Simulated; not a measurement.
**AlHO2···CH4: density, localisation and related maps**

Input

```
crystal:
  periodic: [false, false, false]
  atoms:
    - {symbol: Al, position_ang: [-1.069144, 0.324200, -0.766686]}
    - {symbol: C, position_ang: [1.158168, -0.569968, 0.323457]}
    - {symbol: O, position_ang: [-1.017983, -0.334904, -2.222159]}
    - {symbol: H, position_ang: [0.805488, -0.796793, -0.697195]}
    - {symbol: O, position_ang: [-1.484666, 1.178920, 0.624657]}
    - {symbol: H, position_ang: [2.127526, -0.082023, 0.235209]}
    - {symbol: H, position_ang: [1.245672, -1.514119, 0.858675]}
    - {symbol: H, position_ang: [0.510423, 0.088038, 0.918704]}
    - {symbol: H, position_ang: [-2.275584, 1.706749, 0.725338]}
basis:
  gaussian: {orbitals: def2-TZVPP}
hamiltonian: {xc: pbe0, dispersion: d4}
output: {orbitals: {seedname: orbitals}}
```

Run with:

```sh
dft run in.yaml --threads 4 --pin off --events-out ev --progress --plain --max-ram 9574MiB
```

The product side of a reaction path; geometry: PBE0-D4/def2-TZVP.

Theory: RKS PBE0-D4/def2-TZVPP.

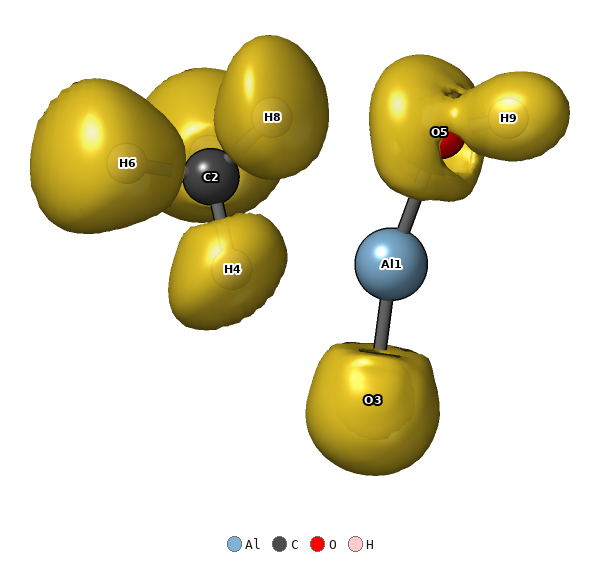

Figure 1. Isosurface of the electron localisation function at 0.8 (yellow), seen at a tilt. Core shells and regions of very low density are left out.

**Identify the bonds, lone pairs and shells in this picture.**

At this value the surface marks out four regions around hydrogen nuclei, one region wrapped around O (its valence shell) and one joined region spread over several atoms (H, O), in which their bonds and any lone pairs are merged. Profiles from the grid: Al1···H4 (2.19 Å): the ELF climbs to about 1 towards the hydrogen. Al–O (1.60 Å): the ELF peaks at about 0.85 in the valence shell of O, 0.6 Å from its nucleus, and is about 0.40 at the midpoint.

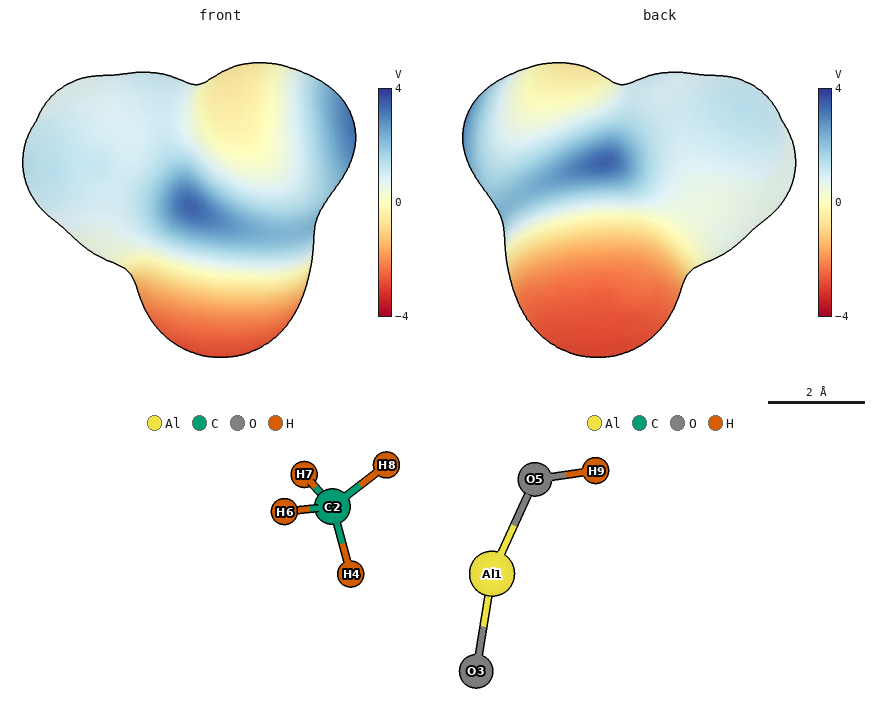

Figure 2. The electrostatic potential painted on the density surface at 0.002 e/bohr³, seen from the front and from behind; red is negative and blue positive. The bare structure is drawn below in the same view.

**Where is the surface potential most negative and most positive?**

The most negative region (about −2.9 V, or −67 kcal/mol for a unit charge) lies over O3, the most positive (about +3.3 V, or +76 kcal/mol for a unit charge) over Al1. O3 is a likely acceptor of a hydrogen bond.

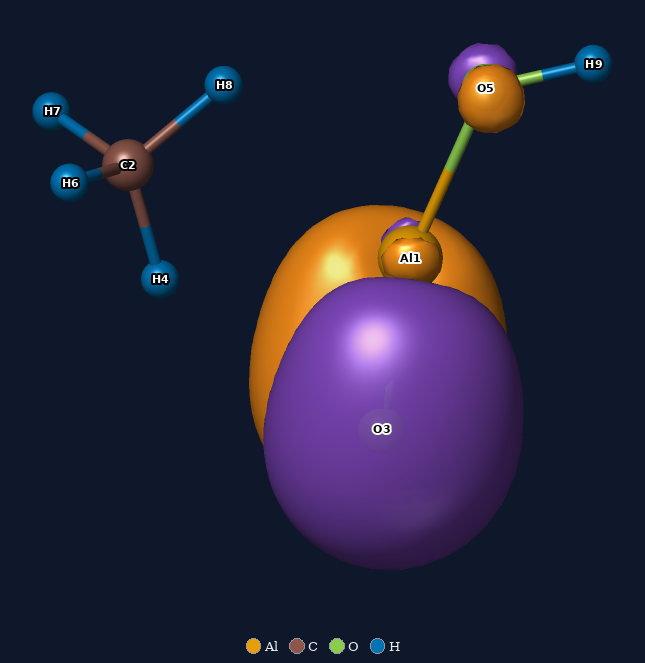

Figure 3. The HOMO−1 at ±0.1 Å⁻³ᐟ² (orange and purple are the two phases), seen at a tilt.

**What is the character of this orbital?**

By Hirshfeld shares it lies mainly on O3 (about 80 %) and Al1 (about 20 %). Its energy is −7.08 eV.

Run time: the PBE0-D4/def2-TZVPP run behind this (9 atoms in its input) took 1.6 s on 4 threads of Arm Neoverse V2. The host was shared, and the program was a development build.
